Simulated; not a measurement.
# The band structure of 1T-HfSSe bilayer

1T-HfSSe bilayer, with a = 3.668 Å in the plane. The plot shows bands taken from a PBE calculation by the program (a plane-wave cutoff of 420 eV and 18 × 18 × 1 k-points). Zero is the top of the valence band.

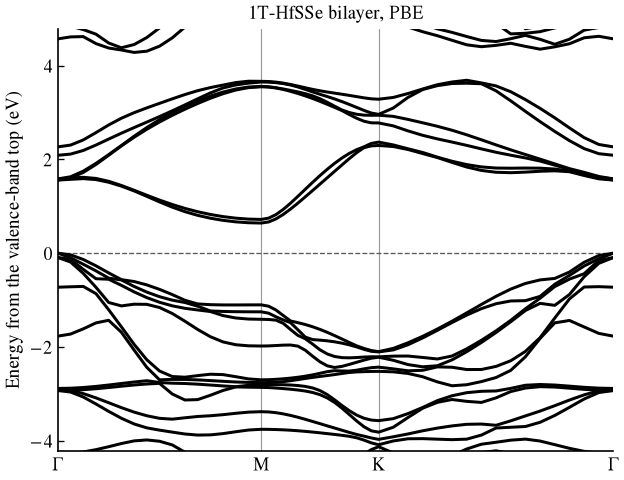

On the lines shown, the highest filled state is at Γ, the lowest empty one at M. That makes an indirect gap of 0.64 eV. Vertical transitions start at 1.56 eV, at Γ. Spin–orbit coupling is left out.

| point | highest filled (eV) | lowest empty (eV) | difference (eV) |
| --- | --- | --- | --- |
| Γ | 0.00 | 1.56 | 1.56 |
| M | −1.10 | 0.64 | 1.75 |
| K | −2.10 | 2.30 | 4.40 |

Measured cost: 32 s on 4 threads of AMD EPYC 9R14 (Zen 4), shared host (SCF, bands and DOS, PBE-D3(BJ), HfSeS, 6 atoms, k-mesh 18×18×1, cutoff 420 eV).
